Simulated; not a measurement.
# CH2P2 (SMILES P#CP): the electronic atomisation energy, rung by rung

CH2P2 has 5 atoms, charge 0, and is taken as a singlet. As SMILES, `P#CP`. The coordinates come from a GFN2-xTB relaxation.

Quantity: the electronic atomisation energy, in eV. The values are calculated. Electronic energies at fixed atoms, without zero-point motion or spin-orbit coupling.

```tsv
level	kind	program	value (eV)	less FCI/STO-3G	CPU time (all runs)
BLYP/STO-3G	GGA	unnamed code	20.91	+3.65	2.2 s
BHLYP/STO-3G	global hybrid	unnamed code	18.49	+1.23	1.8 s
r2SCAN0/STO-3G	hybrid meta-GGA	unnamed code	19.06	+1.80	5.4 s
wB97M-V/STO-3G	range-separated hybrid	unnamed code	20.79	+3.53	27 s
RPA@PBE/STO-3G	RPA	unnamed code	16.87	-0.39	2.9 s
MP2/STO-3G	perturbation theory	unnamed code	17.14	-0.12	0.27 s
CCSD/STO-3G	coupled cluster or CI	unnamed code	17.10	-0.16	0.35 s
CCSDT/STO-3G	coupled cluster or CI	unnamed code	17.17	-0.09	0.86 s
FCI/STO-3G	exact in the basis	unnamed code	17.26	0.00	54 s
```

FCI/STO-3G is exact within its basis and frozen core, so for wave-function methods in that basis the difference is their error; functionals converge differently with the basis, so for them it is only a difference. The values span 16.87 to 20.91 eV. All rows use very small basis sets, so none should be taken for the real molecule's value. In so small a basis fixed costs decide the times, and correlated methods can beat functionals. CPU times are rough (shared hosts).

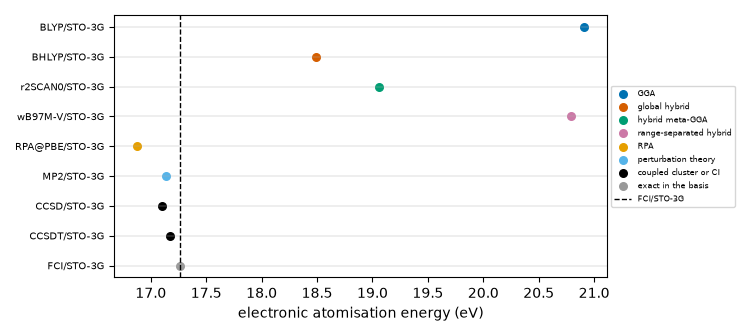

The values of the table, level by level.

Hardware used for the timed run behind this: one thread of Arm Neoverse V1. The machine was shared with other jobs. The program was a development build.
